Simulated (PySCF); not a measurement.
**C$_{3}$H$_{10}$O$_{2}$Si$_{2}$ (SMILES C=C(C[SiH3])O[SiH2]O): density, localisation and related maps**

Input

```
{"job": {"kind": "uv", "xc": "CAM-B3LYP", "basis": "def2-SVPD", "nstates": 8, "ntriplets": 3}, "charge": 0, "multiplicity": 1}
C      0.512436    -0.775018     1.653432
C     -0.008929     0.095854     0.801172
C     -1.419648     0.580395     0.844717
Si    -2.342830     0.051198    -0.740058
O      0.673939     0.621218    -0.248810
Si     2.198095     0.487719    -0.803747
O      2.626614    -1.017747    -1.240097
H     -0.067717    -1.161567     2.470459
H      1.528667    -1.113183     1.562136
H     -1.416111     1.670455     0.897222
H     -1.913891     0.203975     1.738411
H     -2.291303    -1.409413    -0.855970
H     -3.735857     0.490258    -0.613717
H     -1.735783     0.667614    -1.917506
H      3.221663     0.779421     0.185704
H      2.078144     1.398057    -1.932544
H      2.085512    -1.557204    -1.810716
```

Run with:

```sh
OMP_NUM_THREADS=1 python probes_run.py task.json out
```

Geometry: GFN2-xTB.

All numbers below come from CAM-B3LYP/def2-SVPD, SCF density, gas phase (PySCF).

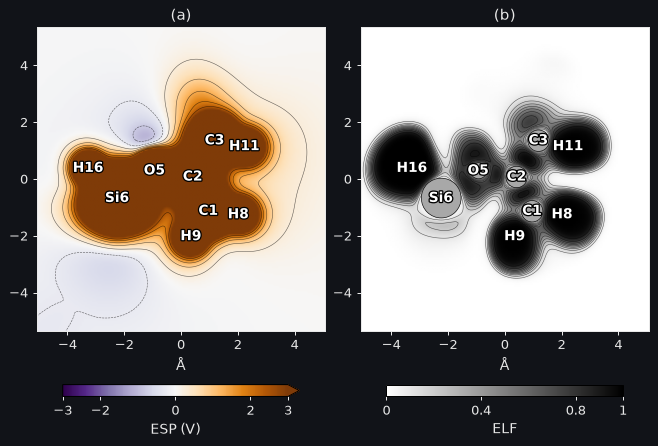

Figure 1. (a) electrostatic potential; (b) ELF on the plane of atoms C2, C1 and H9. Grey discs cover the atomic cores in the ELF map.

> What do the fields say about this system?

- Atoms in the plane: C, O, Si and H.
- C–C (1.33 Å): the ELF peaks at about 0.95 between the atoms: a multiple bond.
- C–O (1.36 Å): the ELF peaks at about 0.90 between the atoms, as expected for a polar covalent bond.
- Si–O (1.63 Å): the ELF peaks at about 0.90 between the atoms, as expected for a polar covalent bond.
- C–C (1.49 Å): the ELF peaks at about 0.95 between the atoms; a covalent bond.
- C–H (1.07 Å): the ELF climbs to about 1 towards the hydrogen, as it does in any bond to H: an ordinary covalent bond to hydrogen.
- The ELF also peaks beside O5, away from the bonds: lone-pair regions.
- In this plane, outside the dense part of the molecule, the potential is most negative (−1.1 V) near O5.

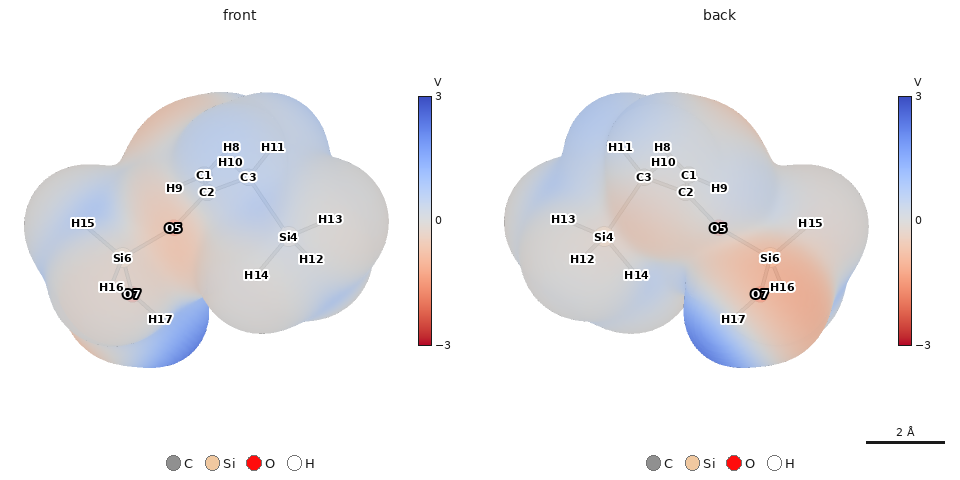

Figure 2. The electrostatic potential painted on the density surface at 0.001 e/bohr³, seen from the front and from behind; red is negative and blue positive.

> Describe the electrostatic potential map.

The most negative region (about −1.1 V) lies over O7, the most positive (about +2.1 V) over H17. O7 is a likely acceptor of a hydrogen bond.

> What dipole moment does the calculation give?

Its dipole moment is 0.90 D.

Timing: the TDDFT CAM-B3LYP/def2-SVPD run behind this (17 atoms in its input) took 1.7 min of wall time on one thread of Intel Xeon at 2.7 GHz, with a peak memory of 1 GiB. The host was shared with other jobs, which can slow a run.
